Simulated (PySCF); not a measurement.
# Run report: Ti⁺, atomic calculation

System: Ti⁺, configuration 1s2 2s2 2p6 3s2 3p6 3d3, multiplicity 4.
Method: unrestricted LC-wPBE, aug-cc-pVTZ-DK, spin-free X2C-1e, Gaussian nucleus (PySCF).

## Output (extracts)
```
damping factor = 0
level_shift factor = 0
DIIS = <class 'pyscf.scf.diis.CDIIS'>
diis_start_cycle = 1
diis_space = 10
diis_damp = 0
SCF conv_tol = 1e-09
SCF conv_tol_grad = None
number electrons alpha = 12  beta = 9
XC functionals = LC_WPBE
    O. A. Vydrov and G. E. Scuseria.,  J. Chem. Phys. 125, 234109 (2006)
cycle= 1 E= -853.313891168461  delta_E= -0.00627  |g|= 0.0147  |ddm|= 1.87
cycle= 2 E= -853.31399104737  delta_E= -9.99e-05  |g|= 0.01  |ddm|= 0.0453
cycle= 3 E= -853.314016097611  delta_E= -2.51e-05  |g|= 0.0012  |ddm|= 0.0804
cycle= 4 E= -853.314017302599  delta_E= -1.2e-06  |g|= 0.000154  |ddm|= 0.00959
cycle= 5 E= -853.314017337783  delta_E= -3.52e-08  |g|= 3.77e-05  |ddm|= 0.00161
cycle= 6 E= -853.314017339114  delta_E= -1.33e-09  |g|= 2.22e-06  |ddm|= 0.000134
cycle= 7 E= -853.314017339121  delta_E= -6.82e-12  |g|= 1.11e-07  |ddm|= 3.08e-05
converged SCF energy = -853.314017339121  <S^2> = 3.7506951  2S+1 = 4.0003475
```

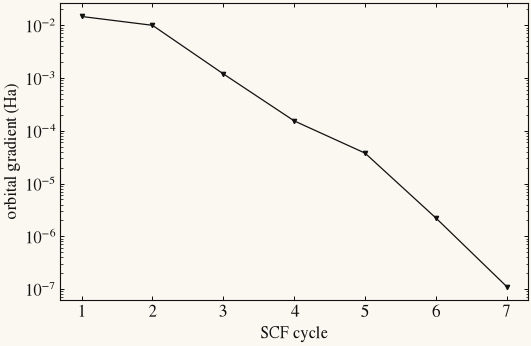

*Convergence: orbital gradient against the SCF cycle.*

The residual falls at every step. It goes from 0.015 to 1.1×10⁻⁷ in 7 steps.

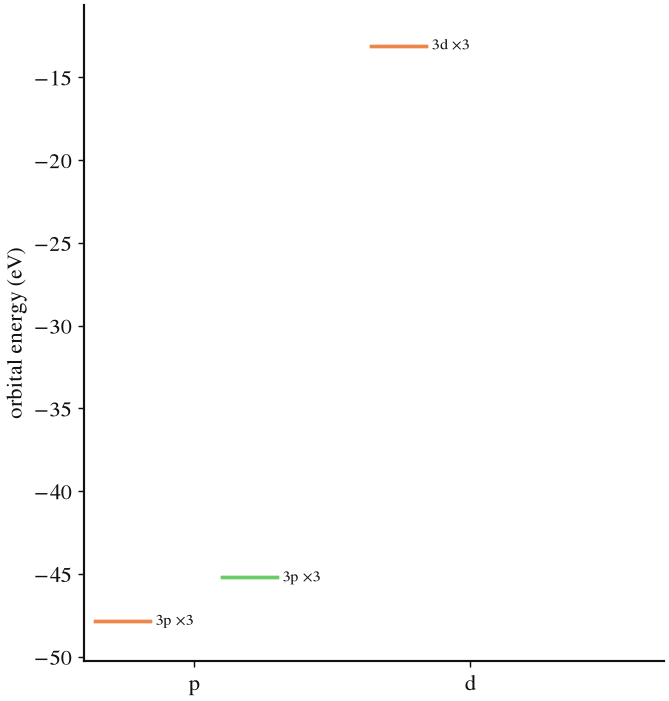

*Orbital energies of the mean field, from the top down to −47.8 eV, by angular momentum, α spin at the left of each column and β at the right; ×n counts the orbitals under one label.*

The highest filled orbital is 3d α at −13.1 eV, the lowest empty one s α at −5.90 eV.

## The input
```python
from pyscf import gto, scf, dft, mp, cc
import basis_set_exchange as bse
mol = gto.M(atom="Ti 0 0 0", charge=1, spin=3, symmetry="D2h",
            basis=gto.basis.parse(bse.get_basis("aug-cc-pVTZ-DK", elements=["Ti"], fmt="nwchem")),
            nucmod="G")
mf = dft.UKS(mol, xc="LC_WPBE").sfx2c1e()
mf.irrep_nelec = {'Ag': (3, 3), 'B1g': (1, 0), 'B2g': (1, 0), 'B3g': (1, 0), 'B1u': (2, 2), 'B2u': (2, 2), 'B3u': (2, 2)}
mf.kernel()
```

The script is an equivalent of what the driver set up; the driver started from orbitals of its own, so the log can be shorter than this script's would be, and it computed the properties (radii, ⟨L²⟩, response) afterwards. It held the occupations shell by shell, which the script's counts by irreducible representation don't always enforce.

## Key numbers

- outcome: converged
- total energy: −853.314017 hartree
- ⟨S²⟩: 3.751
- ⟨L²⟩: 12.01
- SCF iterations: 7
- hardware: 1 CPU thread, shared host
- CPU time: 5.7 s (integrals apart)

## Notes

This is not the ground configuration of the species.
